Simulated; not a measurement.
## Geometry relaxation of C₄H₁₂N₂S₂W (charge −1) (part 2 of 2)

C₄H₁₂N₂S₂W (WS2(NMe2)2), charge −1, multiplicity 2; UKS PBE-D4/def2-SVP. The geometry: PBE-D4/def2-SVP start.

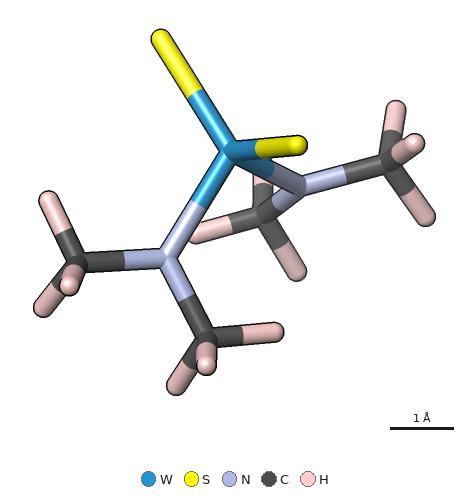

Figure 1. The geometry at step 10 of the log (stick view, seen at a tilt).

## Trajectory as extended XYZ, continued
```
21
Properties=species:S:1:pos:R:3:forces:R:3 step=6 energy=-30796.34428
W     1.0974    0.0065    0.7914    0.0157   0.0014   0.0176
S     1.0407    0.3232    2.9960    0.0051   0.0146  -0.0407
S     3.1754   -0.2913    0.0458   -0.0330  -0.0171   0.0149
N     0.1566    1.5581   -0.0281    0.1073  -0.1228  -0.0518
C     0.7827    2.5017   -0.9332   -0.1925   0.0967  -0.1092
C    -1.2036    1.8850    0.3457   -0.0453   0.1154   0.0205
H     0.2292    2.5737   -1.9195    0.1377  -0.0062   0.2737
H     1.8251    2.1818   -1.1422   -0.1226   0.0312   0.0259
H     0.8115    3.5444   -0.5059   -0.0152  -0.1362  -0.0530
H    -1.5704    1.1672    1.1157    0.0397   0.1162  -0.1632
H    -1.2681    2.9145    0.8018   -0.0099  -0.1775  -0.0849
H    -1.9192    1.8629   -0.5261    0.1302   0.0069   0.1154
N     0.0390   -1.5605    0.1676   -0.0132   0.1260   0.1209
C    -0.0369   -1.8910   -1.2404    0.0190  -0.1419  -0.0701
C    -0.6156   -2.5036    1.0534   -0.1728  -0.1201  -0.1632
H     0.3728   -2.9242   -1.4424   -0.1055   0.2217   0.0220
H     0.5810   -1.1770   -1.8355   -0.1635  -0.1387   0.1207
H    -1.0906   -1.8655   -1.6441    0.1710  -0.0153   0.0907
H    -0.4823   -2.1799    2.1072   -0.0113  -0.0295  -0.1337
H    -1.7281   -2.5797    0.8449    0.3355   0.0023   0.0448
H    -0.1966   -3.5464    0.9479   -0.0763   0.1729   0.0028
21
Properties=species:S:1:pos:R:3:forces:R:3 step=7 energy=-30796.37254
W     1.1199    0.0068    0.8075    0.0954   0.0021   0.0750
S     1.0639    0.3953    3.0002   -0.0025   0.0009  -0.0858
S     3.1882   -0.3645    0.0683   -0.0813  -0.0029   0.0221
N     0.1757    1.5283   -0.0643    0.1069  -0.0577  -0.0878
C     0.8255    2.5240   -0.8944   -0.1704   0.1195  -0.1268
C    -1.2067    1.8242    0.2442   -0.1699   0.0798   0.0433
H     0.3092    2.6363   -1.8993    0.1450  -0.0151   0.3334
H     1.8812    2.2326   -1.0814   -0.1477   0.0083   0.0450
H     0.8240    3.5464   -0.4144   -0.0192  -0.1841  -0.0947
H    -1.6225    1.0704    0.9580    0.1361   0.1675  -0.2358
H    -1.3084    2.8326    0.7429   -0.0176  -0.2103  -0.1279
H    -1.8669    1.8339   -0.6747    0.1612   0.0273   0.2069
N     0.0099   -1.5300    0.1968   -0.0516   0.0528   0.1325
C    -0.1353   -1.8302   -1.2115    0.0034  -0.1034  -0.2022
C    -0.5647   -2.5256    1.0817   -0.1824  -0.1479  -0.1404
H     0.3047   -2.8419   -1.4626   -0.1519   0.2577   0.0331
H     0.4125   -1.0791   -1.8360   -0.2016  -0.1957   0.2377
H    -1.2166   -1.8378   -1.5473    0.2701  -0.0350   0.0912
H    -0.4069   -2.2298    2.1411   -0.0015  -0.0055  -0.1640
H    -1.6827   -2.6441    0.9143    0.3986   0.0173   0.0310
H    -0.1041   -3.5476    0.9309   -0.1189   0.2246   0.0144
21
Properties=species:S:1:pos:R:3:forces:R:3 step=8 energy=-30796.41460
W     1.1466    0.0071    0.8278    0.0997   0.0001   0.0568
S     1.0691    0.4535    3.0095    0.0312  -0.0072  -0.1456
S     3.1968   -0.4241    0.0679   -0.1332   0.0087   0.0790
N     0.1985    1.4924   -0.1050   -0.0322  -0.0694   0.0207
C     0.8560    2.5318   -0.8630   -0.0502   0.1710  -0.1246
C    -1.1989    1.7659    0.1545   -0.2167  -0.0298   0.0634
H     0.3685    2.6828   -1.8729    0.0986  -0.0185   0.2414
H     1.9193    2.2629   -1.0313   -0.0915   0.0185   0.0240
H     0.8240    3.5308   -0.3383    0.0043  -0.1557  -0.0909
H    -1.6458    0.9654    0.7968    0.1592   0.2145  -0.2368
H    -1.3342    2.7426    0.7057    0.0050  -0.2121  -0.1373
H    -1.8113    1.8277   -0.7952    0.1508   0.0212   0.2119
N    -0.0228   -1.4932    0.2305    0.0101   0.0819  -0.0421
C    -0.2187   -1.7739   -1.1756    0.0027   0.0253  -0.2606
C    -0.5259   -2.5309    1.0995   -0.1475  -0.2052  -0.0031
H     0.2619   -2.7532   -1.4735   -0.1432   0.2397   0.0559
H     0.2499   -0.9762   -1.8077   -0.1889  -0.2381   0.2475
H    -1.3138   -1.8369   -1.4564    0.2669  -0.0227   0.0809
H    -0.3485   -2.2561    2.1599   -0.0071  -0.0204  -0.0955
H    -1.6384   -2.6894    0.9601    0.2795   0.0217   0.0184
H    -0.0324   -3.5288    0.9067   -0.0977   0.1765   0.0366
21
Properties=species:S:1:pos:R:3:forces:R:3 step=9 energy=-30796.44811
W     1.1590    0.0066    0.8317    0.3333   0.0149   0.2708
S     1.1620    0.5323    2.9899   -0.1332  -0.0038  -0.0778
S     3.2160   -0.4997    0.1635   -0.1158  -0.0071  -0.1108
N     0.2113    1.4668   -0.1405    0.0575   0.0777  -0.1265
C     0.8781    2.5479   -0.8368   -0.0918   0.0319   0.0002
C    -1.1966    1.7137    0.0703   -0.2398  -0.0101   0.0628
H     0.4134    2.7358   -1.8446    0.0370  -0.0154   0.0989
H     1.9457    2.2970   -0.9921   -0.0185   0.0036   0.0245
H     0.8244    3.5227   -0.2751    0.0068  -0.1158  -0.0367
H    -1.6655    0.8671    0.6305    0.1454   0.2089  -0.1889
H    -1.3670    2.6503    0.6757   -0.0080  -0.1717  -0.1131
H    -1.7592    1.8390   -0.9018    0.1053  -0.0011   0.1831
N    -0.0545   -1.4661    0.2522   -0.0917  -0.0982   0.1091
C    -0.2994   -1.7238   -1.1479   -0.0242   0.0053  -0.2588
C    -0.4960   -2.5454    1.1129   -0.0249  -0.0264  -0.1010
H     0.2224   -2.6625   -1.4938   -0.1114   0.1743   0.0246
H     0.0830   -0.8812   -1.7763   -0.1384  -0.2147   0.2021
H    -1.3995   -1.8527   -1.3739    0.2180   0.0046   0.0436
H    -0.3046   -2.2878    2.1729    0.0179   0.0009  -0.0248
H    -1.5982   -2.7415    0.9947    0.1097   0.0224   0.0012
H     0.0252   -3.5185    0.8884   -0.0332   0.1198   0.0176
21
Properties=species:S:1:pos:R:3:forces:R:3 step=10 energy=-30796.47864
W     1.1944    0.0090    0.8614   -0.1942  -0.0392  -0.1738
S     1.0619    0.6077    2.9947    0.1255  -0.0567   0.0043
S     3.1819   -0.5809    0.0650    0.0265   0.0733   0.1286
N     0.2398    1.4304   -0.1731    0.0993   0.0912  -0.1034
C     0.9107    2.5511   -0.8067   -0.0959  -0.0822   0.1272
C    -1.1789    1.6543   -0.0081   -0.2459  -0.0747   0.0127
H     0.4689    2.7743   -1.8126   -0.0081  -0.0108  -0.0039
H     1.9843    2.3223   -0.9447    0.0261  -0.0129   0.0124
H     0.8302    3.4989   -0.2067    0.0063  -0.0741  -0.0091
H    -1.6657    0.7649    0.4650    0.1791   0.2547  -0.1607
H    -1.3867    2.5457    0.6515    0.0111  -0.1686  -0.1099
H    -1.6939    1.8466   -0.9954    0.0940  -0.0107   0.1873
N    -0.0726   -1.4302    0.2895   -0.0855  -0.0949   0.1542
C    -0.3666   -1.6646   -1.1065   -0.0805   0.0799  -0.2327
C    -0.4560   -2.5482    1.1343    0.1020   0.1144  -0.1459
H     0.1943   -2.5572   -1.5066   -0.0895   0.1561   0.0385
H    -0.0752   -0.7789   -1.7247   -0.0935  -0.2501   0.2212
H    -1.4662   -1.8613   -1.2801    0.2156   0.0147   0.0329
H    -0.2476   -2.3119    2.1946    0.0217   0.0158   0.0247
H    -1.5486   -2.7774    1.0358   -0.0182   0.0130  -0.0085
H     0.0914   -3.4946    0.8734    0.0043   0.0620   0.0040
21
Properties=species:S:1:pos:R:3:forces:R:3 step=11 energy=-30796.50708
W     1.1883    0.0074    0.8569    0.0660   0.0011   0.0296
S     1.1016    0.5867    2.9983    0.0124   0.0051  -0.0939
S     3.1987   -0.5578    0.1019   -0.0946  -0.0040   0.0465
N     0.2549    1.4078   -0.2262    0.0241   0.0959   0.0467
C     0.9410    2.5594   -0.7814   -0.0837  -0.0284   0.0843
C    -1.1715    1.6179   -0.1018   -0.2524  -0.0258  -0.0043
H     0.5353    2.8236   -1.7939    0.0068  -0.0035   0.0339
H     2.0219    2.3440   -0.8875   -0.0021  -0.0138   0.0105
H     0.8311    3.4766   -0.1388    0.0114  -0.0792  -0.0535
H    -1.6693    0.6966    0.2905    0.1732   0.2568  -0.1159
H    -1.4099    2.4606    0.6100    0.0111  -0.1575  -0.1491
H    -1.6479    1.8752   -1.0935    0.0910  -0.0146   0.1943
N    -0.1220   -1.4071    0.3205    0.0490  -0.1085   0.0197
C    -0.4547   -1.6288   -1.0702   -0.0966   0.0319  -0.2398
C    -0.4228   -2.5561    1.1545    0.0560   0.0454  -0.1136
H     0.1491   -2.4715   -1.5157   -0.1342   0.1534   0.0538
H    -0.2455   -0.7105   -1.6732   -0.0538  -0.2582   0.2037
H    -1.5453   -1.8931   -1.2063    0.2232   0.0186   0.0263
H    -0.1814   -2.3325    2.2116    0.0092   0.0133  -0.0015
H    -1.5097   -2.8278    1.0929    0.0272   0.0011  -0.0036
H     0.1579   -3.4706    0.8514   -0.0432   0.0711   0.0259
21
Properties=species:S:1:pos:R:3:forces:R:3 step=12 energy=-30796.52057
W     1.1708    0.0070    0.8436    0.0040   0.0078   0.0104
S     1.1023    0.5885    2.9806   -0.0152   0.0074   0.0181
S     3.1826   -0.5600    0.1087    0.0158  -0.0109  -0.0229
N     0.2528    1.4338   -0.2176   -0.0374  -0.0351  -0.0334
C     0.9608    2.5803   -0.7483   -0.0454  -0.0002   0.0167
C    -1.1785    1.6443   -0.1473   -0.0797  -0.0130   0.0007
H     0.5827    2.8528   -1.7703    0.0218   0.0021   0.0532
H     2.0428    2.3549   -0.8284   -0.0261   0.0021   0.0097
H     0.8435    3.4934   -0.1034    0.0083  -0.0406  -0.0367
H    -1.6887    0.7176    0.1996    0.0907   0.1306  -0.0494
H    -1.4467    2.4654    0.5738    0.0056  -0.0769  -0.0918
H    -1.6121    1.9284   -1.1481    0.0602  -0.0168   0.1290
N    -0.1147   -1.4333    0.3167   -0.0414   0.0299  -0.0233
C    -0.4999   -1.6546   -1.0618   -0.0285   0.0143  -0.0840
C    -0.3847   -2.5773    1.1627    0.0013   0.0038  -0.0513
H     0.1048   -2.4748   -1.5395   -0.0885   0.0799   0.0343
H    -0.3387   -0.7302   -1.6612   -0.0180  -0.1368   0.1058
H    -1.5847   -1.9466   -1.1545    0.1475   0.0189   0.0164
H    -0.1186   -2.3441    2.2129    0.0008  -0.0031  -0.0262
H    -1.4719   -2.8577    1.1303    0.0580  -0.0031   0.0043
H     0.1963   -3.4877    0.8514   -0.0336   0.0399   0.0204
21
Properties=species:S:1:pos:R:3:forces:R:3 step=13 energy=-30796.52558
W     1.1696    0.0075    0.8436   -0.0011  -0.0055  -0.0034
S     1.0892    0.5889    2.9811    0.0025   0.0093   0.0041
S     3.1774   -0.5615    0.0960    0.0047  -0.0076   0.0020
N     0.2539    1.4264   -0.2281   -0.0276  -0.0084  -0.0027
C     0.9683    2.5795   -0.7326   -0.0124  -0.0002   0.0024
C    -1.1771    1.6393   -0.1745   -0.0006  -0.0085  -0.0119
H     0.6072    2.8668   -1.7551    0.0032   0.0015   0.0114
H     2.0508    2.3555   -0.7988   -0.0017   0.0014   0.0018
H     0.8419    3.4831   -0.0790    0.0017  -0.0053  -0.0023
H    -1.6911    0.7135    0.1542    0.0200   0.0198  -0.0057
H    -1.4548    2.4514    0.5479   -0.0011  -0.0064  -0.0168
H    -1.5934    1.9357   -1.1744    0.0133   0.0007   0.0251
N    -0.1236   -1.4262    0.3212   -0.0135   0.0133  -0.0248
C    -0.5249   -1.6493   -1.0517   -0.0123   0.0085   0.0009
C    -0.3671   -2.5767    1.1647   -0.0012   0.0015  -0.0118
H     0.0780   -2.4596   -1.5399   -0.0164   0.0067   0.0043
H    -0.3832   -0.7256   -1.6483    0.0015  -0.0208   0.0217
H    -1.6031   -1.9542   -1.1279    0.0292  -0.0005   0.0052
H    -0.0879   -2.3450    2.2111    0.0015  -0.0020  -0.0013
H    -1.4492   -2.8719    1.1484    0.0110  -0.0016  -0.0005
H     0.2191   -3.4777    0.8421   -0.0006   0.0041   0.0025
```

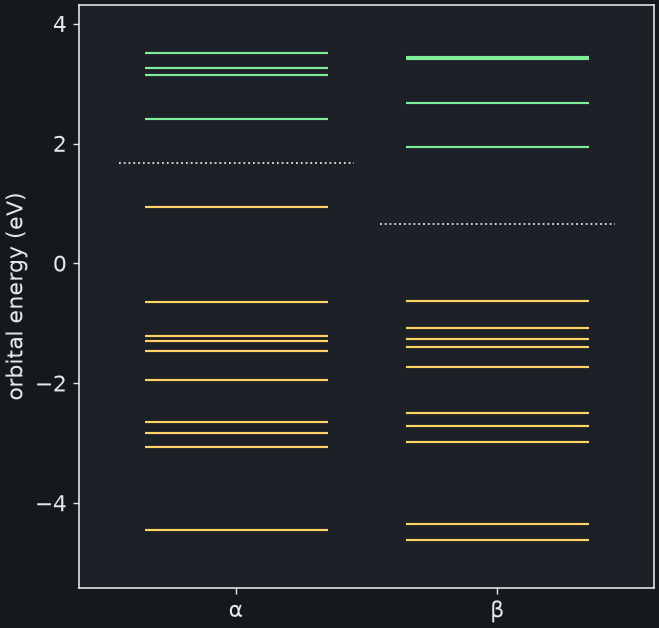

Figure 2. Orbital energies near the frontier for α and β spins; the dotted line parts filled from empty levels, and levels within 0.02 eV of each other stand side by side. α: highest filled 0.94 eV, lowest empty 2.41 eV, 1.47 eV apart; β: highest filled −0.62 eV, lowest empty 1.95 eV, 2.57 eV apart.

This output came from the following input.

## Input file
```yaml
crystal:
  periodic: [false, false, false]
  atoms:
    - {symbol: W, position_ang: [1.096461, 0.005929, 0.769827]}
    - {symbol: S, position_ang: [1.027427, 0.043405, 2.935815]}
    - {symbol: S, position_ang: [3.117695, -0.016891, -0.009591]}
    - {symbol: N, position_ang: [0.175092, 1.587427, 0.075957]}
    - {symbol: C, position_ang: [0.575137, 2.394752, -1.068597]}
    - {symbol: C, position_ang: [-1.092882, 2.010274, 0.659303]}
    - {symbol: H, position_ang: [-0.176586, 2.328440, -1.890352]}
    - {symbol: H, position_ang: [1.553783, 2.061317, -1.458040]}
    - {symbol: H, position_ang: [0.657846, 3.468147, -0.777085]}
    - {symbol: H, position_ang: [-1.355663, 1.384420, 1.533967]}
    - {symbol: H, position_ang: [-1.031706, 3.068778, 1.005030]}
    - {symbol: H, position_ang: [-1.921016, 1.939809, -0.084459]}
    - {symbol: N, position_ang: [0.147044, -1.587618, 0.144433]}
    - {symbol: C, position_ang: [0.304621, -2.053324, -1.228828]}
    - {symbol: C, position_ang: [-0.832380, -2.358095, 0.899150]}
    - {symbol: H, position_ang: [0.627853, -3.120487, -1.245083]}
    - {symbol: H, position_ang: [1.070288, -1.459020, -1.763358]}
    - {symbol: H, position_ang: [-0.655354, -1.978147, -1.791705]}
    - {symbol: H, position_ang: [-0.891279, -1.999179, 1.942508]}
    - {symbol: H, position_ang: [-1.845847, -2.282826, 0.438757]}
    - {symbol: H, position_ang: [-0.550523, -3.437109, 0.912349]}
basis:
  gaussian: {orbitals: def2-SVP}
total_charge: -1
magnetization: {spin_polarized: true, initial_magnetization: 1}
hamiltonian: {xc: pbe, dispersion: d4}
scf: {lower_state_search: "off"}
output: {orbitals: {seedname: orbitals}}
relax: {f_tol: 0.03, max_steps: 70}
```

Launch command:
```bash
dft run in.yaml --threads 2 --pin off --events-out ev --progress --plain --max-ram 20480MiB --backend cuda --devices 0, --max-vram 18GiB
```

## Key numbers

```tsv
quantity	value
outcome	converged
total energy	−30796.5256 eV
mean-field energy	−30795.7570 eV
dispersion energy	−0.7687 eV
⟨S²⟩	0.754
HOMO (either spin)	0.94 eV
LUMO (either spin)	1.95 eV
largest force (length of the vector) at the end	0.031 eV/Å
hardware	2 CPU threads and a GPU, shared host
wall time	81 s (CPU time 93 s)
peak memory	0.88 GiB
```

## Remarks

The highest filled orbital lies above zero: either the extra electron isn't bound at this level, or the self-interaction error of the functional lifts the level.

Hardware: one NVIDIA H100 GPU, with 2 threads of AMD EPYC 7R13. The machine and GPU were shared, and the program was a development build.
